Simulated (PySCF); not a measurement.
C₁₂H₁₆MoO₂: geometry relaxation (part 1 of 4)

- system: C₁₂H₁₆MoO₂ (Mo(C5H4Me)2(OH)2)
- method: PBE0-D3(BJ)/def2-SVP geometry optimisation, gas phase (PySCF 2.14.0)

The run did not end well. It belongs to a series of runs on one base structure; here: ligand (both): Cl to OH.

Figures and captions count atoms from 1; PySCF's output counts them from 0.

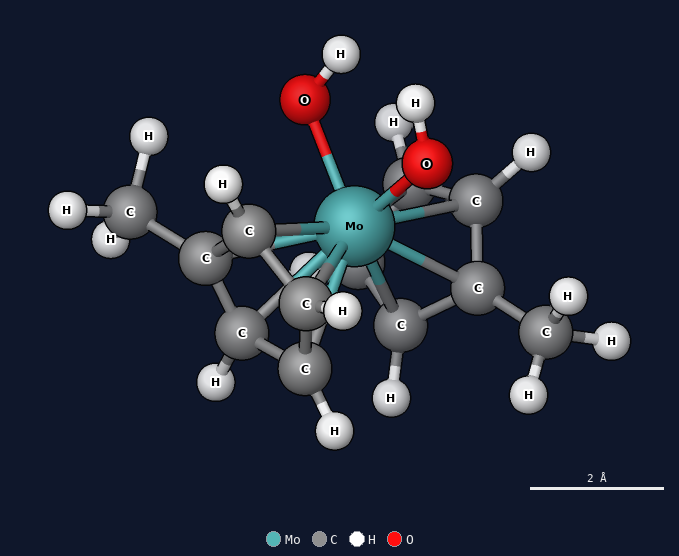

Figure 1. The starting structure (ball-and-stick view, seen at a tilt). Sticks mark near contacts. Bond lengths as drawn: C–C 1.30 to 1.49 Å, C–H 1.00 to 1.18 Å, C–Mo 2.23 to 2.50 Å, H–O 0.96 to 0.98 Å and Mo–O 1.89 to 2.06 Å.

### What the run reported

| quantity | value |
| --- | --- |
| outcome | not converged |
| total energy | −684.484624 hartree |
| dipole moment | 1.78 D |
| point group | C1 |
| hardware | 2 CPU threads, shared host |
| wall time | 1.6 h (CPU time 3.2 h) |
| peak memory | 3 GiB |

The run did not converge. At least one of its steps failed, so the values that rest on that step are not results.

### The input
```
{"job": {"xc": "PBE0", "basis": "def2-SVP", "d3": "d3bj", "grid": 1, "maxiter": 40, "shake": 0.03, "kind": "geom"}, "charge": 0, "multiplicity": 1}
Mo     0.452530    -0.086530    -0.000680
C     -0.189910     1.164090     1.840070
C      0.050090     2.623520     2.017450
C     -1.279310     0.592020     1.417150
C     -1.290260    -0.848770     1.540670
C     -0.028240    -1.113490     2.054710
C      0.733400     0.092180     2.204900
H      1.090160     2.898210     1.525660
H      0.205220     2.882190     3.161390
H     -0.695420     3.230440     1.653630
H     -2.317930     1.114840     1.227120
H     -2.071690    -1.529050     1.442740
H      0.266010    -2.072800     2.313190
H      1.569200     0.221620     2.801640
C     -0.477310    -1.204570    -1.736830
C     -0.679850    -2.607280    -1.805240
C     -1.405560    -0.150780    -1.338080
C     -0.921660     1.128240    -1.644340
C      0.327620     0.899310    -2.293140
C      0.551780    -0.435330    -2.302040
H      0.174170    -3.167670    -1.540610
H     -0.884640    -3.006100    -2.880540
H     -1.480110    -2.924840    -1.252320
H     -2.465610    -0.377690    -1.111200
H     -1.384620     2.007510    -1.579790
H      0.931730     1.743940    -2.709340
H      1.451350    -0.964630    -2.785210
O      2.000220     1.280070    -0.035270
H      2.865890     0.862150    -0.216060
O      1.921200    -1.281000    -0.051890
H      2.820090    -0.980570     0.075710
```

The first line tells a small driver script what to run in PySCF; the rest is the geometry in Å.

Launch command:
```bash
OMP_NUM_THREADS=2 python <driver script> task.json out
```

### Log
```
step   0  E = -684.39010871  max force = 0.170885
step   1  E = -684.46742093  max force = 0.027714
step   2  E = -684.47482573  max force = 0.022723
step   3  E = -684.47879210  max force = 0.010748
step   4  E = -684.47973356  max force = 0.007567
step   5  E = -684.48023671  max force = 0.005367
step   6  E = -684.48043977  max force = 0.005006
step   7  E = -684.48065137  max force = 0.003848
step   8  E = -684.48077330  max force = 0.002510
step   9  E = -684.48084339  max force = 0.001079
step  10  E = -684.48087908  max force = 0.000923
step  11  E = -684.48090663  max force = 0.001096
step  12  E = -684.48093642  max force = 0.001388
step  13  E = -684.48097421  max force = 0.001653
step  14  E = -684.48101625  max force = 0.002009
step  15  E = -684.48106654  max force = 0.002143
step  16  E = -684.48115318  max force = 0.001805
step  17  E = -684.48124441  max force = 0.002417
step  18  E = -684.48130760  max force = 0.002218
step  19  E = -684.48137830  max force = 0.001590
step  20  E = -684.48146070  max force = 0.001304
step  21  E = -684.48156324  max force = 0.002192
step  22  E = -684.48166634  max force = 0.003563
step  23  E = -684.48193958  max force = 0.005610
step  24  E = -684.48234503  max force = 0.005735
step  25  E = -684.48147479  max force = 0.018952
step  26  E = -684.48244515  max force = 0.010520
step  27  E = -684.48291914  max force = 0.003091
step  28  E = -684.48319748  max force = 0.003279
step  29  E = -684.48346792  max force = 0.004786
step  30  E = -684.48376424  max force = 0.003668
step  31  E = -684.48402117  max force = 0.005477
step  32  E = -684.48362021  max force = 0.015020
step  33  E = -684.48407365  max force = 0.008283
step  34  E = -684.48426357  max force = 0.002707
step  35  E = -684.48435701  max force = 0.001758
step  36  E = -684.48442105  max force = 0.001540
step  37  E = -684.48449030  max force = 0.000782
step  38  E = -684.48454309  max force = 0.000782
step  39  E = -684.48459407  max force = 0.000864
step  40  E = -684.48462415  max force = 0.000901
optimisation not converged
```

### Trajectory as extended XYZ (Å, eV, eV/Å), 27 of the 41 frames kept, from step=0 to step=40
```
31
Properties=species:S:1:pos:R:3:forces:R:3 step=0 energy=-18623.20344
Mo    0.4525   -0.0865   -0.0007   -0.2531   3.3663  -0.6928
C    -0.1899    1.1641    1.8401    4.8965   2.4256   1.8917
C     0.0501    2.6235    2.0175    4.8546  -0.7723   2.3227
C    -1.2793    0.5920    1.4171   -8.7872  -1.7902  -1.7729
C    -1.2903   -0.8488    1.5407    2.5238   2.4572   0.5883
C    -0.0282   -1.1135    2.0547   -0.0401   0.7161   0.2810
C     0.7334    0.0922    2.2049   -3.2272  -0.3822  -0.9503
H     1.0902    2.8982    1.5257   -1.9851  -0.5010   0.6955
H     0.2052    2.8822    3.1614   -0.4189  -0.5454  -1.9706
H    -0.6954    3.2304    1.6536   -2.1468   1.5878  -1.1703
H    -2.3179    1.1148    1.2271    2.3606  -0.6432  -0.1551
H    -2.0717   -1.5291    1.4427   -1.4623  -1.1879  -0.6454
H     0.2660   -2.0728    2.3132    1.0125  -2.0429   0.4608
H     1.5692    0.2216    2.8016    2.2230   0.1578   0.6839
C    -0.4773   -1.2046   -1.7368   -0.9080   3.2821   0.5538
C    -0.6798   -2.6073   -1.8052    0.4845  -1.6198  -3.9178
C    -1.4056   -0.1508   -1.3381   -1.6121  -1.8282   0.2778
C    -0.9217    1.1282   -1.6443    3.1173  -3.7545  -0.7193
C     0.3276    0.8993   -2.2931   -0.6184   3.1920  -0.0735
C     0.5518   -0.4353   -2.3020    3.6759  -3.3770  -2.2313
H     0.1742   -3.1677   -1.5406    1.4630  -0.7322   0.7840
H    -0.8846   -3.0061   -2.8805    0.0954   0.8495   1.2608
H    -1.4801   -2.9248   -1.2523   -2.4217  -0.9547   1.8881
H    -2.4656   -0.3777   -1.1112    0.6126   0.1912   0.4756
H    -1.3846    2.0075   -1.5798   -2.0401   3.8522   0.6173
H     0.9317    1.7439   -2.7093   -0.1414  -1.0150   0.5569
H     1.4513   -0.9646   -2.7852   -1.1612   1.0544   0.9089
O     2.0002    1.2801   -0.0353   -0.3205  -0.6561  -0.0639
H     2.8659    0.8621   -0.2161   -0.5904   0.1204   0.1251
O     1.9212   -1.2810   -0.0519    0.4966  -2.0117  -0.0492
H     2.8201   -0.9806    0.0757    0.3181   0.5619   0.0400
31
Properties=species:S:1:pos:R:3:forces:R:3 step=2 energy=-18625.50870
Mo    0.4297   -0.0568   -0.0090   -0.3761   1.1685  -0.1990
C    -0.2053    1.1782    1.8434    0.2922  -0.1035   0.0084
C     0.1233    2.6219    1.9788   -0.1488   0.0387  -0.1007
C    -1.3933    0.5822    1.3820   -0.1417  -0.5451   0.3077
C    -1.2906   -0.8413    1.5001   -0.0087  -0.0414   0.3439
C    -0.0404   -1.1442    2.0496    0.0685  -0.1887  -0.0585
C     0.6721    0.0861    2.1981   -0.3028  -0.0098   0.6217
H     1.0752    2.8228    1.4686    0.0576  -0.0102  -0.1019
H     0.2408    2.8948    3.0361   -0.0534   0.0427   0.1213
H    -0.6654    3.2529    1.5375    0.0962  -0.0442   0.0443
H    -2.3033    1.0838    1.0733    0.0198   0.2853  -0.2654
H    -2.0724   -1.5709    1.2759    0.1262   0.1099  -0.1621
H     0.3279   -2.1499    2.2595    0.0746   0.1531  -0.0870
H     1.6297    0.2143    2.7055    0.0542  -0.0776  -0.3794
C    -0.4834   -1.1700   -1.7496   -0.0823   0.1274  -0.1336
C    -0.6876   -2.6452   -1.8104    0.0668  -0.1664   0.1570
C    -1.4208   -0.1748   -1.3077    0.1722  -0.3773  -0.3533
C    -0.8964    1.1259   -1.5819   -0.0387   0.2139  -0.0291
C     0.3328    0.9467   -2.2483   -0.1759  -0.0317  -0.0256
C     0.6038   -0.4271   -2.3307   -0.1892  -0.3297   0.0304
H     0.2232   -3.1797   -1.4893   -0.0974   0.0899   0.0021
H    -0.9263   -2.9784   -2.8316   -0.0462   0.0023  -0.0917
H    -1.5205   -2.9579   -1.1568    0.1370   0.0454  -0.0544
H    -2.4257   -0.4092   -0.9681   -0.0037   0.0796   0.2202
H    -1.3871    2.0892   -1.4103    0.1266  -0.2123   0.0911
H     0.9711    1.7678   -2.5604    0.2261  -0.0576   0.0832
H     1.4971   -0.8939   -2.7333    0.1609   0.0636   0.0320
O     1.9073    1.2863   -0.0138    0.0297  -0.1152  -0.0403
H     2.7605    0.8647   -0.1820    0.0490   0.0123   0.0124
O     1.9528   -1.3264   -0.0395   -0.0500  -0.1810   0.0281
H     2.8095   -0.9027    0.1076   -0.0426   0.0589  -0.0217
31
Properties=species:S:1:pos:R:3:forces:R:3 step=3 energy=-18625.61663
Mo    0.4055   -0.0424   -0.0088   -0.4039   0.5527  -0.0247
C    -0.2150    1.1742    1.8550   -0.1491  -0.1068  -0.0897
C     0.1311    2.6176    1.9638   -0.2539   0.0582  -0.1077
C    -1.4179    0.5733    1.3979    0.2261   0.1142   0.1171
C    -1.3060   -0.8438    1.5117   -0.1242  -0.1725   0.0598
C    -0.0501   -1.1488    2.0461    0.0566  -0.1057  -0.1045
C     0.6468    0.0824    2.2128    0.1107  -0.0180   0.3735
H     1.0757    2.7916    1.4253    0.0393   0.0057   0.0665
H     0.2390    2.9194    3.0178    0.0320   0.0100  -0.0214
H    -0.6531    3.2424    1.5046    0.0801  -0.0429   0.0609
H    -2.2934    1.1085    1.0258    0.1173   0.0004  -0.0106
H    -2.0661   -1.5721    1.2264    0.0497   0.0397  -0.0239
H     0.3499   -2.1473    2.2106    0.0270   0.0372  -0.0176
H     1.6457    0.1989    2.6307    0.0070  -0.0400  -0.1474
C    -0.4980   -1.1676   -1.7619    0.2203  -0.3963  -0.2448
C    -0.6734   -2.6548   -1.8157   -0.0394   0.2380   0.3295
C    -1.4265   -0.1839   -1.3162   -0.0875   0.1076  -0.0710
C    -0.8942    1.1265   -1.5629   -0.2786   0.1134   0.0277
C     0.3293    0.9482   -2.2279    0.2846  -0.1341  -0.1401
C     0.5976   -0.4310   -2.3303   -0.1708   0.0466   0.1400
H     0.2523   -3.1492   -1.4823   -0.0309  -0.0106  -0.0960
H    -0.9246   -2.9911   -2.8330    0.0045  -0.0563  -0.0307
H    -1.4838   -2.9687   -1.1355    0.0768  -0.0093  -0.1203
H    -2.4145   -0.4102   -0.9242   -0.0146   0.0485   0.0553
H    -1.3681    2.0860   -1.3406    0.0726  -0.1598  -0.0186
H     1.0116    1.7547   -2.4893    0.0467  -0.0617   0.0352
H     1.5149   -0.8823   -2.7012    0.0220   0.0336   0.0079
O     1.8917    1.2900   -0.0114    0.0646  -0.1083  -0.0237
H     2.7495    0.8740   -0.1742    0.0230   0.0175   0.0071
O     1.9219   -1.3322   -0.0334   -0.0223   0.0677   0.0433
H     2.7606   -0.8728    0.1137    0.0144  -0.0684  -0.0310
31
Properties=species:S:1:pos:R:3:forces:R:3 step=5 energy=-18625.65594
Mo    0.3874   -0.0262   -0.0126   -0.2643   0.2760   0.0085
C    -0.2182    1.1762    1.8682    0.0270  -0.0442   0.0134
C     0.1056    2.6246    1.9782   -0.0039  -0.0057   0.0210
C    -1.4150    0.5755    1.4105    0.0304   0.0515  -0.0442
C    -1.3102   -0.8439    1.5169    0.0746  -0.0227  -0.0566
C    -0.0444   -1.1463    2.0342    0.0227  -0.0509  -0.0169
C     0.6453    0.0854    2.2281    0.0358  -0.0183  -0.0364
H     1.0612    2.8136    1.4641   -0.0009   0.0011   0.0189
H     0.1983    2.9301    3.0328    0.0023  -0.0035  -0.0059
H    -0.6754    3.2412    1.5123   -0.0105   0.0065  -0.0226
H    -2.2682    1.1277    1.0162   -0.0065  -0.0431   0.0453
H    -2.0580   -1.5693    1.2019   -0.0210  -0.0111   0.0164
H     0.3775   -2.1391    2.1665   -0.0069  -0.0197   0.0127
H     1.6685    0.1890    2.5797    0.0131   0.0071   0.0131
C    -0.5057   -1.1726   -1.7722    0.0138  -0.0443   0.0272
C    -0.6631   -2.6557   -1.7967   -0.0246   0.0336  -0.0006
C    -1.4380   -0.1775   -1.3402    0.0033   0.0368   0.0172
C    -0.9006    1.1303   -1.5895    0.0355  -0.1118  -0.0396
C     0.3383    0.9402   -2.2338    0.0444  -0.0149   0.0124
C     0.5920   -0.4389   -2.3258    0.1104  -0.0238   0.0298
H     0.2739   -3.1355   -1.4807    0.0209  -0.0115  -0.0022
H    -0.9158   -3.0149   -2.8082   -0.0027  -0.0069   0.0023
H    -1.4608   -2.9833   -1.1161   -0.0208  -0.0058   0.0238
H    -2.4211   -0.3870   -0.9251   -0.0128   0.0057  -0.0225
H    -1.3669    2.0851   -1.3625   -0.0286   0.0484  -0.0114
H     1.0520    1.7261   -2.4683   -0.0181   0.0137  -0.0137
H     1.5231   -0.8837   -2.6709   -0.0217  -0.0157  -0.0076
O     1.8921    1.2811   -0.0171    0.0320   0.0119   0.0130
H     2.7486    0.8598   -0.1743   -0.0084  -0.0150   0.0118
O     1.8922   -1.3303   -0.0285   -0.0296  -0.0156   0.0179
H     2.7438   -0.8924    0.1062    0.0151  -0.0077  -0.0247
31
Properties=species:S:1:pos:R:3:forces:R:3 step=6 energy=-18625.66147
Mo    0.3838   -0.0200   -0.0153   -0.1926   0.2574  -0.0081
C    -0.2195    1.1764    1.8692    0.0765  -0.0036   0.0453
C     0.0953    2.6260    1.9863    0.0463  -0.0087   0.0434
C    -1.4129    0.5757    1.4091   -0.0247  -0.0460  -0.0439
C    -1.3059   -0.8447    1.5106    0.0699  -0.0157  -0.0441
C    -0.0396   -1.1462    2.0276    0.0138  -0.0284   0.0017
C     0.6464    0.0868    2.2272    0.0315  -0.0314  -0.0795
H     1.0566    2.8227    1.4865   -0.0058  -0.0012  -0.0068
H     0.1785    2.9279    3.0428   -0.0162  -0.0025  -0.0005
H    -0.6835    3.2405    1.5149   -0.0135   0.0114  -0.0267
H    -2.2680    1.1255    1.0195   -0.0421  -0.0108   0.0192
H    -2.0521   -1.5711    1.1938   -0.0231  -0.0056   0.0142
H     0.3861   -2.1382    2.1563   -0.0154  -0.0101   0.0058
H     1.6728    0.1893    2.5701    0.0031   0.0184   0.0278
C    -0.5036   -1.1732   -1.7721   -0.0215   0.0436   0.0573
C    -0.6625   -2.6543   -1.7826   -0.0055  -0.0560  -0.0616
C    -1.4386   -0.1744   -1.3502    0.0232  -0.0137   0.0190
C    -0.9002    1.1302   -1.6060    0.0586  -0.0565  -0.0163
C     0.3440    0.9376   -2.2399    0.0070  -0.0118   0.0179
C     0.5966   -0.4418   -2.3237    0.1189  -0.0534   0.0131
H     0.2756   -3.1338   -1.4682    0.0095   0.0003   0.0169
H    -0.9171   -3.0250   -2.7902   -0.0063   0.0135   0.0125
H    -1.4593   -2.9770   -1.0990   -0.0170  -0.0006   0.0356
H    -2.4240   -0.3801   -0.9378   -0.0033   0.0035  -0.0235
H    -1.3692    2.0860   -1.3880   -0.0231   0.0487  -0.0065
H     1.0603    1.7212   -2.4740   -0.0233   0.0190  -0.0151
H     1.5291   -0.8877   -2.6629   -0.0170  -0.0231  -0.0048
O     1.8939    1.2826   -0.0158    0.0088   0.0173   0.0080
H     2.7478    0.8548   -0.1692   -0.0077  -0.0126   0.0129
O     1.8853   -1.3275   -0.0272   -0.0120  -0.0551   0.0083
H     2.7426   -0.8990    0.1017    0.0028   0.0139  -0.0214
```

Hardware: 2 threads of Intel Xeon at 2.5 GHz. The machine was shared with other jobs.
